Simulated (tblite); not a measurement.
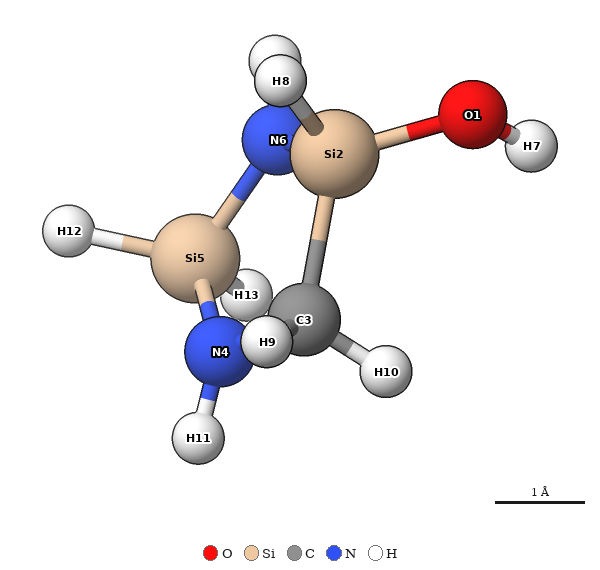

**Figure 1.** The structure (ball-and-stick view, seen at a tilt; atoms are numbered from 1 in the order of the input).

Relaxed scan of CH$_{8}$N$_{2}$OSi$_{2}$

CH$_{8}$N$_{2}$OSi$_{2}$, SMILES O[Si@@H]1CN[SiH2]N1, computed with GFN2-xTB relaxed scan under a harmonic restraint, gas phase (tblite 0.8.0).

### The input
```
{"job": {"xc": "GFN2-xTB", "basis": "xTB", "coordinate": [["t", [13, 4, 1, 5], 0.3333333333333333], ["t", [4, 1, 13, 5], 0.3333333333333333], ["t", [1, 13, 4, 5], 0.3333333333333333]], "kind": "drive"}, "charge": 0, "multiplicity": 1}
O     -2.420427     0.990417    -0.425286
Si    -0.880706     0.986818     0.104836
C      0.436748     0.509558    -1.188309
N      1.367509    -0.397433    -0.548152
Si     0.950672    -1.161531     0.920961
N     -0.522850    -0.288801     1.204069
H     -2.810774     0.202977    -0.796894
H     -0.765070     2.343561     0.623096
H      0.979862     1.386419    -1.554007
H     -0.020994     0.040710    -2.070185
H      2.104991    -0.731235    -1.146075
H      1.967884    -0.900832     1.944664
H      0.622274    -2.593226     0.833212
H     -1.009795    -0.387872     2.075904
```

The first line tells a small driver script what to run in tblite; the rest is the geometry in Å.

Run on 1 CPU thread, shared host.

Launched with:
```bash
OMP_NUM_THREADS=1 python <driver script> task.json out
```

### Output
```
point  coordinate     E/eV
  0     -6.200     -536.02315
  1     -4.200     -536.02209
  2     -2.200     -536.01977
  3     -0.200     -536.01743
  4      1.800     -536.01407
  5      3.800     -536.01080
  6      5.800     -536.00627
  7      7.800     -536.00121
```

### Key numbers

```json
{"quantity": "outcome", "value": "converged"}
{"quantity": "peak memory", "value": "0.19 GiB"}
```

The tblite run behind this (14 atoms in its input) took 0.33 s of wall time on one thread of Arm Neoverse V2. The machine was shared with other jobs.
